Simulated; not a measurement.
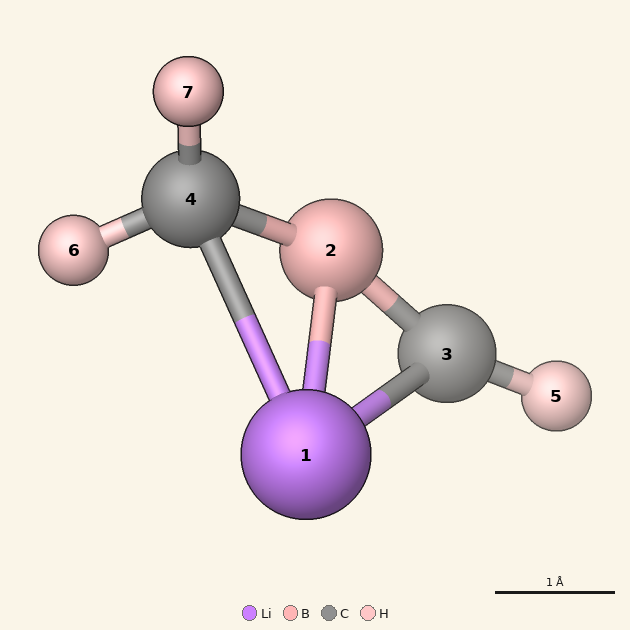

Orthographic view. Depth is shown by fading: the farther an atom, the more it takes the colour of the background. Charge 0, doublet. Computed geometry: PBE0-D4/def2-TZVP optimisation. No frequency run is at hand to confirm it as a minimum.

Write a Z-matrix (Å, degrees) in the order of the atom numbers, with these reference atoms: 2 to 1; 3 to 2, 1; 4 to 2, 3, 1; 5 to 3, 2, 4; 6 to 4, 2, 3; 7 to 4, 6, 2.

```
Li 
B    1   2.054
C    2   1.365   1    72.4
C    2   1.457   3   156.4   1    -5.6
H    3   1.072   2   159.8   4  -162.7
H    4   1.089   2   122.9   3   -64.0
H    4   1.086   6   113.3   2   169.0
```

The PBE0-D4/def2-TZVP run behind this (7 atoms in its input) took 32 s of wall time on 2 threads of Intel Xeon Platinum 8223CL. The host was shared, so the time is rough. The program was a development build.
